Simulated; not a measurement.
# Simulated STM of Pt(100)-(2x1)-Au surface alloy

Wanted: filled- and empty-state images of Pt(100)-(2x1)-Au surface alloy.

Calculated with an electronic-structure code; plane-wave DFT, PBE-D3(BJ), built-in PAW, in the first sound run; inputs show where later runs differ.

## (1) Set-up

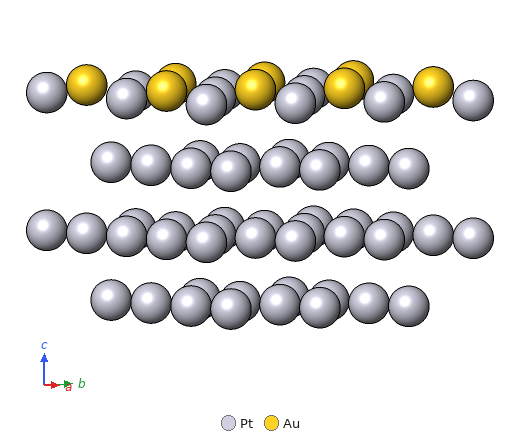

Start, viewed from the side, with the c axis up; platinum light grey, gold yellow. 2×3×1 cells are drawn. Some periodic images of atoms are drawn too.

The cell holds 8 atoms: 7 Pt and 1 Au. Its edges and angles: a = 5.544 Å, b = 2.772 Å, c = 23.180 Å, α = 90.0°, β = 90.0°, γ = 90.0°. Vacuum lies along c.

Structure file:

```cif
data_structure
_symmetry_space_group_name_H-M 'P 1'
_symmetry_Int_Tables_number 1
_cell_length_a 5.5437
_cell_length_b 2.7719
_cell_length_c 23.1800
_cell_angle_alpha 90.000
_cell_angle_beta 90.000
_cell_angle_gamma 90.000
_cell_volume 356.19
loop_
_atom_site_label
_atom_site_type_symbol
_atom_site_fract_x
_atom_site_fract_y
_atom_site_fract_z
_atom_site_occupancy
Pt1 Pt 0.25000 0.50000 0.36670 1
Pt2 Pt 0.75000 0.50000 0.36670 1
Pt3 Pt 0.00000 0.00000 0.45125 1
Pt4 Pt 0.50000 0.00000 0.45125 1
Pt5 Pt 0.25000 0.50000 0.53581 1
Pt6 Pt 0.75000 0.50000 0.53581 1
Pt7 Pt 0.00000 0.00000 0.62036 1
Au8 Au 0.50000 0.00000 0.63330 1
```

## (2) Relaxation

The structure is relaxed first, because levels and dipoles at a surface follow the positions of the outer atoms.

File input.yaml:

```yaml
crystal:
  lattice:
    - [5.5437171645, 0.0, 0.0]
    - [0.0, 2.7718585823, 0.0]
    - [0.0, 0.0, 23.18]
  atoms:
    - { symbol: Pt, position: [0.25, 0.5, 0.3666954271] }
    - { symbol: Pt, position: [0.75, 0.5, 0.3666954271] }
    - { symbol: Pt, position: [0.0, 0.0, 0.4512510785] }
    - { symbol: Pt, position: [0.5, 0.0, 0.4512510785] }
    - { symbol: Pt, position: [0.25, 0.5, 0.5358067299] }
    - { symbol: Pt, position: [0.75, 0.5, 0.5358067299] }
    - { symbol: Pt, position: [0.0, 0.0, 0.6203623814] }
    - { symbol: Au, position: [0.5, 0.0, 0.6333045729] }
kpoints:
  mp_grid: { grid: [5, 10, 1] }
hamiltonian:
  xc: pbe
  dispersion: d3bj
scf:
  occupations: { method: fermi_dirac, width: 0.1 }
  convergence: { dr2_threshold: 1.0e-08 }
efield:
  axis: 3
  dipole_correction: true
  ramp_position: 0.97
  ramp_width: 0.06
relax:
  f_tol: 0.015
  max_steps: 90
  constraints: [{ sites: [0, 1, 2, 3] }]
output:
  write_potential: true
  write_density: true
  volumetric_format: npy
```

Run with:

```bash
$ dft run input.yaml --threads 4 --pin off --max-ram 6144MiB --backend cpu --events-out ev --progress --plain --runs-dir out
```

Numbers of over 12 decimals in the logs are rounded to 6 here.

What it wrote:

```text
Engine: dft, aarch64-unknown-linux-gnu
Pseudopotentials: kind: paw
Pseudopotential: Pt, paw, valence charge 18, recommended cutoff 420 eV (normal), Pt.paw
Pseudopotential: Au, paw, valence charge 19, recommended cutoff 420 eV (normal), Au.paw
Functional definition: PBE
  parameter kappa = 0.804
  parameter beta = 0.066725
  exchange = pbe_x(kappa = kappa, mu = beta*pi^2/3)
  correlation = pbe_c(beta = beta)
Crystal: 8 atoms, lattice volume = 356.193 Å³
Basis set: ecut = 420 eV, 6983 PW (Γ), exchange–correlation on 80×40×320 points (8 copies of the dense FFT grid, shifted against one another)
Bands: 87, of which v1, the nominal top of the filled ones, is band 73 counted from 1 (72 counted from 0)
Symmetry: 4 space group operations
Space group: Pmm2 (ITA 25), of the structure as read, at distance tolerance 7.1e-5 Å
k-points: 18 of 50
Non-local potential: Pt, projectors of the file, l = 0: 3, l = 1: 2, l = 2: 2, l = 3: 1
Non-local potential: Au, projectors of the file, l = 0: 3, l = 1: 2, l = 2: 2, l = 3: 1
PAW form: soft (Blöchl's): semilocal exchange-correlation on the pseudo side does not see the compensation charge
PAW one-centre angular grid: Pt, 590 points (default); XC on 64 Gauss nodes
PAW one-centre angular grid: Au, 590 points (default); XC on 64 Gauss nodes
Initial density: superposition of atomic densities (neutral atoms: chi_scale 0, normalization atom), corrected by the library's trained network
Initial wavefunctions: pseudopotential atomic-orbital guess
Functional: x = pbe(κ = 0.804, μ = 0.219515), c = pbe(β = 0.066725)
SCF iter   1: F=—  HF=-100811.793260 eV  |F-HF|=—  |Δ(HF+E_count)|=         —  Δρ=7.73e-3  dr2=1.49e0  ethr=1.77e-3  p=0.017 e·Å  D=8.45e-3 V/Å  ΔV_dip=-0.20 eV  dr2_dipole=3.31e-2  V_vac-E_F(+/−)=5.00/5.20 eV  ⟨swp⟩=8.0  Hψ=6778  notcnv=0  defer=22
efield: sawtooth ramp at fractional position 0.9700 (set: `efield.ramp_position`, or a place that a band, a saddle search or an elastic batch's reference lends), width 0.0600; the density the first Hamiltonian is built on has a dipole p = 0.017 e·Å; the dipole correction subtracts the counter field D = 8.45e-3 V/Å, which shifts the + side's vacuum level by -0.20 eV against the − side's; the planar-averaged density in the ramp window peaks in size at 6.2e-6 e/Å³
preconditioner: auto → LDOS  [metal: Δε(μ)=0.018 eV  Ē_g=7.206 eV  σ=0.100 eV  W_gap=0.04  n_scr=66 (ndim 8)  ℏωp=17.7 eV  f_vac=0.589  D(μ)=13.20/eV (n_scr^D=100)  β→1.0]
SCF iter   2: F=—  HF=-100811.747732 eV  |F-HF|=—  |Δ(HF+E_count)|=   4.55e-2  Δρ=5.10e-3  dr2=1.37e-1  ethr=1.03e-3  p=0.015 e·Å  D=7.79e-3 V/Å  ΔV_dip=-0.18 eV  dr2_dipole=4.00e-4  V_vac-E_F(+/−)=5.51/5.69 eV  ⟨swp⟩=2.3  Hψ=1984  notcnv=0  defer=62
SCF iter   3: F=—  HF=-100811.732783 eV  |F-HF|=—  |Δ(HF+E_count)|=   1.49e-2  Δρ=1.74e-3  dr2=9.77e-2  ethr=9.42e-5  p=0.012 e·Å  D=6.02e-3 V/Å  ΔV_dip=-0.14 eV  dr2_dipole=1.12e-3  V_vac-E_F(+/−)=5.41/5.55 eV  ⟨swp⟩=2.1  Hψ=2519  notcnv=0  defer=62
SCF iter   4: F=—  HF=-100811.728040 eV  |F-HF|=—  |Δ(HF+E_count)|=   4.74e-3  Δρ=7.67e-4  dr2=9.29e-3  ethr=6.74e-5  p=0.012 e·Å  D=6.22e-3 V/Å  ΔV_dip=-0.14 eV  dr2_dipole=1.69e-3  V_vac-E_F(+/−)=5.49/5.64 eV  ⟨swp⟩=1.9  Hψ=1680  notcnv=0  defer=62
SCF iter   5: F=—  HF=-100811.728506 eV  |F-HF|=—  |Δ(HF+E_count)|=   4.66e-4  Δρ=3.28e-4  dr2=1.07e-3  ethr=6.41e-6  p=0.013 e·Å  D=6.41e-3 V/Å  ΔV_dip=-0.15 eV  dr2_dipole=2.24e-4  V_vac-E_F(+/−)=5.48/5.63 eV  ⟨swp⟩=2.0  Hψ=2195  notcnv=0  defer=62
SCF iter   6: F=—  HF=-100811.728500 eV  |F-HF|=—  |Δ(HF+E_count)|=   5.95e-6  Δρ=1.25e-4  dr2=1.41e-4  ethr=7.38e-7  p=0.013 e·Å  D=6.58e-3 V/Å  ΔV_dip=-0.15 eV  dr2_dipole=1.10e-5  V_vac-E_F(+/−)=5.48/5.63 eV  ⟨swp⟩=2.0  Hψ=2286  notcnv=0  defer=62
SCF iter   7: F=—  HF=-100811.728469 eV  |F-HF|=—  |Δ(HF+E_count)|=   3.10e-5  Δρ=7.06e-5  dr2=4.00e-5  ethr=9.72e-8  p=0.013 e·Å  D=6.56e-3 V/Å  ΔV_dip=-0.15 eV  dr2_dipole=2.97e-7  V_vac-E_F(+/−)=5.48/5.63 eV  ⟨swp⟩=2.1  Hψ=2220  notcnv=0  defer=62
SCF iter   8: F=—  HF=-100811.728498 eV  |F-HF|=—  |Δ(HF+E_count)|=   2.88e-5  Δρ=3.75e-5  dr2=1.41e-5  ethr=2.76e-8  p=0.013 e·Å  D=6.58e-3 V/Å  ΔV_dip=-0.15 eV  dr2_dipole=3.50e-7  V_vac-E_F(+/−)=5.48/5.63 eV  ⟨swp⟩=2.2  Hψ=2093  notcnv=0  defer=62
SCF iter   9: F=—  HF=-100811.728487 eV  |F-HF|=—  |Δ(HF+E_count)|=   1.06e-5  Δρ=1.97e-5  dr2=3.34e-6  ethr=9.72e-9  p=0.013 e·Å  D=6.57e-3 V/Å  ΔV_dip=-0.15 eV  dr2_dipole=1.33e-7  V_vac-E_F(+/−)=5.48/5.63 eV  ⟨swp⟩=2.3  Hψ=2016  notcnv=0  defer=62
SCF iter  10: F=—  HF=-100811.728135 eV  |F-HF|=—  |Δ(HF+E_count)|=   3.52e-4  Δρ=6.18e-6  dr2=4.19e-7  ethr=2.30e-9  p=0.013 e·Å  D=6.56e-3 V/Å  ΔV_dip=-0.15 eV  dr2_dipole=7.67e-9  V_vac-E_F(+/−)=5.48/5.63 eV  ⟨swp⟩=2.1  Hψ=2201  notcnv=0  defer=61
SCF iter  11: F=—  HF=-100811.728135 eV  |F-HF|=—  |Δ(HF+E_count)|=   4.08e-7  Δρ=2.22e-6  dr2=2.85e-8  ethr=2.89e-10  p=0.013 e·Å  D=6.56e-3 V/Å  ΔV_dip=-0.15 eV  dr2_dipole=5.02e-12  V_vac-E_F(+/−)=5.48/5.63 eV  ⟨swp⟩=2.0  Hψ=2223  notcnv=0  defer=61
SCF iter  12: F=-100811.728136 eV  HF=-100811.728135 eV  |F-HF|=2.85e-8  |Δ(HF+E_count)|=   2.15e-7  Δρ=8.01e-7  dr2=5.22e-9  ethr=6.90e-12  p=0.013 e·Å  D=6.56e-3 V/Å  ΔV_dip=-0.15 eV  dr2_dipole=2.74e-10  V_vac-E_F(+/−)=5.48/5.63 eV  ⟨swp⟩=10.0  Hψ=11070  notcnv=0
SCF 1 converged in 12 iterations: F = -100811.728136 eV  dr2 = 5.22e-9
  greatest PAW one-centre occupation: 1.000 electrons in one spin orbital (limit 2), on the Au atom at site 7 (counted from 0), in its partial waves of l = 0
relax step   1: F+E_penalty+E_count = -100811.72813551 eV  Δ(F+E_penalty+E_count) = +0.000e0 eV  max|allowed force component| = 3.824e-1 eV/Å  Δτ_max = 0.0000 Å  (12 SCF iters, accepted)
Initial density: handed on by an earlier stage of this run
Initial wavefunctions: those handed on with the density
iter 1 solved again at ethr=5.33e-4 eV; its pass at ethr=3.10e-3 eV (dr2=7.73e-1 eV) is discarded
SCF iter   1: F=—  HF=-100811.713146 eV  |F-HF|=—  |Δ(HF+E_count)|=         —  Δρ=6.76e-3  dr2=6.77e-1  ethr=5.33e-4  p=0.013 e·Å  D=6.56e-3 V/Å  ΔV_dip=-0.15 eV  dr2_dipole=1.79e-1  V_vac-E_F(+/−)=5.46/5.62 eV  ⟨swp⟩=1.6  Hψ=5643  notcnv=0  defer=54
[...]
SCF iter  10: F=—  HF=-100811.758477 eV  |F-HF|=—  |Δ(HF+E_count)|=   2.39e-7  Δρ=2.31e-6  dr2=4.68e-8  ethr=2.09e-10  p=0.015 e·Å  D=7.72e-3 V/Å  ΔV_dip=-0.18 eV  dr2_dipole=1.45e-10  V_vac-E_F(+/−)=5.45/5.63 eV  ⟨swp⟩=2.2  Hψ=2090  notcnv=0  defer=60
SCF iter  11: F=-100811.758477 eV  HF=-100811.758477 eV  |F-HF|=1.70e-8  |Δ(HF+E_count)|=   8.83e-8  Δρ=7.62e-7  dr2=6.04e-9  ethr=6.90e-12  p=0.015 e·Å  D=7.72e-3 V/Å  ΔV_dip=-0.18 eV  dr2_dipole=4.04e-10  V_vac-E_F(+/−)=5.45/5.63 eV  ⟨swp⟩=10.1  Hψ=11024  notcnv=0
SCF 3 converged in 11 iterations: F = -100811.758477 eV  dr2 = 6.04e-9
relax step   3: F+E_penalty+E_count = -100811.75847696 eV  Δ(F+E_penalty+E_count) = -3.034e-2 eV  max|allowed force component| = 7.977e-2 eV/Å  Δτ_max = 0.0926 Å  (11 SCF iters, accepted)
SCF iter   1: F=—  HF=-100811.759946 eV  |F-HF|=—  |Δ(HF+E_count)|=         —  Δρ=5.89e-4  dr2=1.32e-3  ethr=2.28e-5  p=0.015 e·Å  D=7.72e-3 V/Å  ΔV_dip=-0.18 eV  dr2_dipole=3.01e-5  V_vac-E_F(+/−)=5.45/5.63 eV  ⟨swp⟩=2.4  Hψ=2910  notcnv=0  defer=65
efield: sawtooth ramp at fractional position 0.9700 (set: `efield.ramp_position`, or a place that a band, a saddle search or an elastic batch's reference lends), width 0.0600; the density the first Hamiltonian is built on has a dipole p = 0.015 e·Å; the dipole correction subtracts the counter field D = 7.72e-3 V/Å, which shifts the + side's vacuum level by -0.18 eV against the − side's; the planar-averaged density in the ramp window peaks in size at 3.6e-6 e/Å³
preconditioner: auto → LDOS  [metal: Δε(μ)=0.011 eV  Ē_g=7.371 eV  σ=0.100 eV  W_gap=0.03  n_scr=66 (ndim 8)  ℏωp=17.7 eV  f_vac=0.593  D(μ)=13.46/eV (n_scr^D=108)  β→1.0]
SCF iter   2: F=—  HF=-100811.759787 eV  |F-HF|=—  |Δ(HF+E_count)|=   1.59e-4  Δρ=3.13e-4  dr2=6.74e-4  ethr=9.12e-7  p=0.016 e·Å  D=7.98e-3 V/Å  ΔV_dip=-0.18 eV  dr2_dipole=6.26e-6  V_vac-E_F(+/−)=5.45/5.63 eV  ⟨swp⟩=3.0  Hψ=3467  notcnv=0  defer=64
SCF iter   3: F=—  HF=-100811.759620 eV  |F-HF|=—  |Δ(HF+E_count)|=   1.67e-4  Δρ=1.00e-4  dr2=8.52e-5  ethr=4.65e-7  p=0.015 e·Å  D=7.57e-3 V/Å  ΔV_dip=-0.18 eV  dr2_dipole=1.20e-6  V_vac-E_F(+/−)=5.45/5.63 eV  ⟨swp⟩=2.0  Hψ=2656  notcnv=0  defer=64
SCF iter   4: F=—  HF=-100811.759626 eV  |F-HF|=—  |Δ(HF+E_count)|=   5.59e-6  Δρ=4.28e-5  dr2=1.43e-5  ethr=5.88e-8  p=0.015 e·Å  D=7.62e-3 V/Å  ΔV_dip=-0.18 eV  dr2_dipole=7.43e-8  V_vac-E_F(+/−)=5.45/5.63 eV  ⟨swp⟩=2.6  Hψ=2338  notcnv=0  defer=64
SCF iter   5: F=—  HF=-100811.759624 eV  |F-HF|=—  |Δ(HF+E_count)|=   2.01e-6  Δρ=1.51e-5  dr2=1.31e-6  ethr=9.84e-9  p=0.015 e·Å  D=7.60e-3 V/Å  ΔV_dip=-0.18 eV  dr2_dipole=4.84e-9  V_vac-E_F(+/−)=5.45/5.63 eV  ⟨swp⟩=2.2  Hψ=2347  notcnv=0  defer=64
SCF iter   6: F=—  HF=-100811.759259 eV  |F-HF|=—  |Δ(HF+E_count)|=   3.65e-4  Δρ=5.46e-6  dr2=2.53e-7  ethr=9.06e-10  p=0.015 e·Å  D=7.60e-3 V/Å  ΔV_dip=-0.18 eV  dr2_dipole=3.13e-11  V_vac-E_F(+/−)=5.45/5.63 eV  ⟨swp⟩=2.2  Hψ=2274  notcnv=0  defer=64
SCF iter   7: F=—  HF=-100811.759259 eV  |F-HF|=—  |Δ(HF+E_count)|=   1.75e-7  Δρ=2.70e-6  dr2=6.01e-8  ethr=1.75e-10  p=0.015 e·Å  D=7.60e-3 V/Å  ΔV_dip=-0.18 eV  dr2_dipole=1.69e-10  V_vac-E_F(+/−)=5.45/5.63 eV  ⟨swp⟩=2.0  Hψ=2209  notcnv=0  defer=64
SCF iter   8: F=—  HF=-100811.759259 eV  |F-HF|=—  |Δ(HF+E_count)|=   4.50e-8  Δρ=1.50e-6  dr2=2.54e-8  ethr=4.14e-11  p=0.015 e·Å  D=7.60e-3 V/Å  ΔV_dip=-0.18 eV  dr2_dipole=2.00e-10  V_vac-E_F(+/−)=5.45/5.63 eV  ⟨swp⟩=2.0  Hψ=2152  notcnv=0  defer=64
SCF iter   9: F=-100811.759259 eV  HF=-100811.759259 eV  |F-HF|=1.14e-8  |Δ(HF+E_count)|=   2.36e-8  Δρ=6.40e-7  dr2=3.04e-9  ethr=6.90e-12  p=0.015 e·Å  D=7.60e-3 V/Å  ΔV_dip=-0.18 eV  dr2_dipole=8.40e-11  V_vac-E_F(+/−)=5.45/5.63 eV  ⟨swp⟩=8.2  Hψ=10557  notcnv=0
SCF 4 converged in 9 iterations: F = -100811.759259 eV  dr2 = 3.04e-9
relax step   4: F+E_penalty+E_count = -100811.75925927 eV  Δ(F+E_penalty+E_count) = -7.823e-4 eV  max|allowed force component| = 1.479e-2 eV/Å  Δτ_max = 0.0169 Å  (9 SCF iters, accepted)
NSCF: frozen V_eff on 18 k-points
the band table was solved once a step of the walk had ended and its energy, with any forces and stress, was formed, with the checks that follow a solve (8361 applications of the Hamiltonian). They found nothing against the state; the energy, forces and stress were not computed again (output.eigenvalues in the input reference)
WARN: The output density's exchange-correlation potential varies sharply where the density is thin. Do not read a vacuum level from v_tot or v_xc, or from such a field of the output density. On a cell that repeats whose density bears no net charge and no dipole along the vacuum's axis use v_es (v_loc + v_h of the components); under efield.dipole_correction with no amplitude use v_es + v_field, which holds any externa [...]
SCF converged after 9 iterations
Free energy (F): -100811.759259 eV
Harris-Foulkes:  -100811.759259 eV  (|F-HF|=1.14e-8)
Internal energy: -100811.335307 eV  (E = F + TS)
E sigma→0 (E₀):  -100811.547283 eV
Entropy (-TS):   -0.423953 eV (-52.994 meV/atom)
Fermi energy:    4.235336 eV
Dipole field:    D = 0.007590 V/Å  (p = 0.014941 e·Å, saw-weighted, corrected)
Work function:   Φ+ = 5.4541 eV   Φ− = 5.6301 eV
Levels:          The Fermi level and band energies are counted from a zero that moves with the ramp; work functions are not
--- Per-component energies (eV) ---
  E_band       = -3769.532580
  E_kinetic    = 5064.202716
  E_local      = -221685.411808  (includes V_loc(G=0)·N_el)
  E_nonlocal   = 1476.429502
  E_hartree    = 108072.859904
  E_xc         = -2055.268539
  E_vxc        = -2387.708744  (∫ρ·V_xc dr)
  E_paw        = -75885.867751  (= ΣΔE_a)
  E_vpaw       = -2382.876424  (= ΣTr[D̂ρ^β])
  E_aug_tail   = 0.002831  (compensation charges beyond the density's cutoff)
  E_efield     = 0.000057  (sawtooth field / dipole correction)
  E_vefield    = 0.111163  (∫n·V_field dr)
  E_ewald      = 84206.047162
  E_disp       = -4.329381  (pairwise vdW)
  E_smearing   = -0.423953  (= −TS)
  E_closure    = 0.000000  (closes the sum)
  Σ components = -100811.759259   (vs F -100811.759259, Δ=0.00e0)
--- Forces (eV/Å), atoms counted from 1 ---
  atom   1  Pt    -0.00506055     0.00000000     0.08574261
  atom   2  Pt     0.00506055     0.00000000     0.08574261
  atom   3  Pt     0.00000000     0.00000000    -0.24392948
  atom   4  Pt     0.00000000     0.00000000     0.05891576
  atom   5  Pt    -0.00248299     0.00000000    -0.00011691
  atom   6  Pt     0.00248299     0.00000000    -0.00011691
  atom   7  Pt     0.00000000     0.00000000     0.01478979
  atom   8  Au     0.00000000     0.00000000    -0.00102856
  max |Σ_I F_I| component: 1.11e-6 eV/Å
--- Band table (eV; the first three rows and the last of 18) ---
  k-point 0: bands = [... 69 lower, 3.9155, 3.9952, 4.2272, 4.3189, 4.3288, 4.3739, 4.4800, 5.0657, ... 10 higher]
  k-point 1: bands = [... 69 lower, 3.7230, 3.7520, 3.9128, 4.0773, 4.1737, 4.4741, 5.0522, 5.9296, ... 10 higher]
  k-point 2: bands = [... 69 lower, 3.6484, 3.8803, 4.0838, 4.1002, 4.3084, 4.4737, 6.1246, 6.5020, ... 10 higher]
  k-point 17: bands = [... 69 lower, 4.2622, 4.3057, 4.4436, 6.4193, 6.6755, 6.9483, 7.0927, 7.3336, ... 10 higher]
--- Relaxed structure (4 steps of the walk, 3 accepted, 0 SCFs on fresh bases) ---
  F+E_penalty+E_count = -100811.75925927 eV   max|allowed force component| = 1.479e-2 eV/Å
  atoms:
    - { symbol: Pt, position: [0.250000, 0.500000, 0.366695] }
    - { symbol: Pt, position: [0.75, 0.500000, 0.366695] }
    - { symbol: Pt, position: [0.0, 0.0, 0.451251] }
    - { symbol: Pt, position: [0.500000, 0.0, 0.451251] }
    - { symbol: Pt, position: [0.253530, 0.500000, 0.536412] }
    - { symbol: Pt, position: [0.746470, 0.500000, 0.536412] }
    - { symbol: Pt, position: [0.0, 0.0, 0.618953] }
    - { symbol: Au, position: [0.500000, 0.0, 0.630039] }
```

Wall time 65 s (4 threads of Arm Neoverse V1, shared host); peak memory 1.1 GiB.

Step by step:

| step | energy less that of the first step (eV) | largest force component (eV/Å) |
| --- | --- | --- |
| 1 | 0.0000 | 0.3824 |
| 2 | 0.0489 | 0.9008 |
| 3 | -0.0303 | 0.0798 |
| 4 | -0.0311 | 0.0148 |

Relaxation step 2 was tried and not accepted.

The run keeps the 4 symmetry operations that it works with, so distortions that break them were not tested.

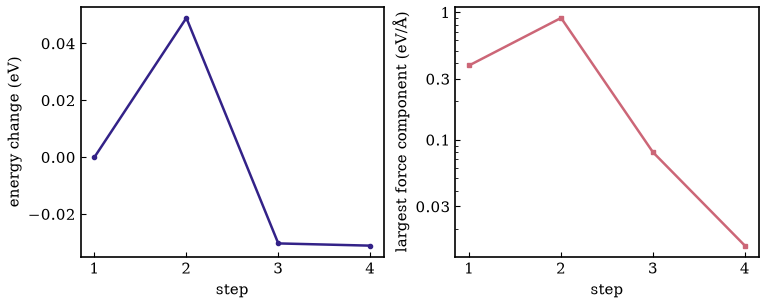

Energy and largest force along the relaxation.

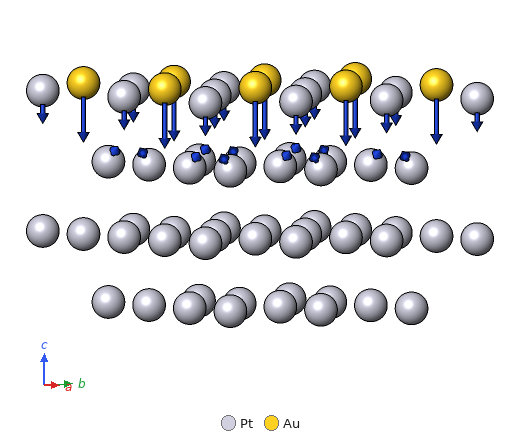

Displacements in the relaxation, exaggerated; the longest in the cell stands for 0.08 Å. 2×3×1 cells are drawn. Some periodic images of atoms are drawn too.

The atoms that moved most (Å):

| atom | dx | dy | dz | length |
| --- | --- | --- | --- | --- |
| Au8 | 0.000 | 0.000 | -0.076 | 0.076 |
| Pt7 | 0.000 | 0.000 | -0.033 | 0.033 |
| Pt5 | 0.020 | 0.000 | 0.014 | 0.024 |
| Pt6 | -0.020 | 0.000 | 0.014 | 0.024 |

Final coordinates:

```cif
data_structure
_symmetry_space_group_name_H-M 'P 1'
_symmetry_Int_Tables_number 1
_cell_length_a 5.5437
_cell_length_b 2.7719
_cell_length_c 23.1800
_cell_angle_alpha 90.000
_cell_angle_beta 90.000
_cell_angle_gamma 90.000
_cell_volume 356.19
loop_
_atom_site_label
_atom_site_type_symbol
_atom_site_fract_x
_atom_site_fract_y
_atom_site_fract_z
_atom_site_occupancy
Pt1 Pt 0.25000 0.50000 0.36670 1
Pt2 Pt 0.75000 0.50000 0.36670 1
Pt3 Pt 0.00000 0.00000 0.45125 1
Pt4 Pt 0.50000 0.00000 0.45125 1
Pt5 Pt 0.25353 0.50000 0.53641 1
Pt6 Pt 0.74647 0.50000 0.53641 1
Pt7 Pt 0.00000 0.00000 0.61895 1
Au8 Au 0.50000 0.00000 0.63004 1
```

This step gave:

```yaml
energy_at_zero_smearing: -100811.5473 eV
work_function_upper_face: 5.454 eV
work_function_lower_face: 5.630 eV
dipole_along_the_normal: 0.01494 e·Å
step_between_the_vacuum_levels: -0.1759 eV
```

The relaxation took 4 steps and lowered the energy by 0.031 eV; the largest force on the free atoms ends at 0.015 eV/Å.

The work function of the upper face is 5.45 eV.

(Part 1 of 3 ends here.)

[Logs are printed without paths, hosts, clocks, repeated set-up lines and the standing remarks that a program may print on its own settings, such as how far it seeks lower states.]

[Hosts, paths, dates, database ids (printed as entryN), source tags and the programs' standing remarks are cut or masked in the printed files.]
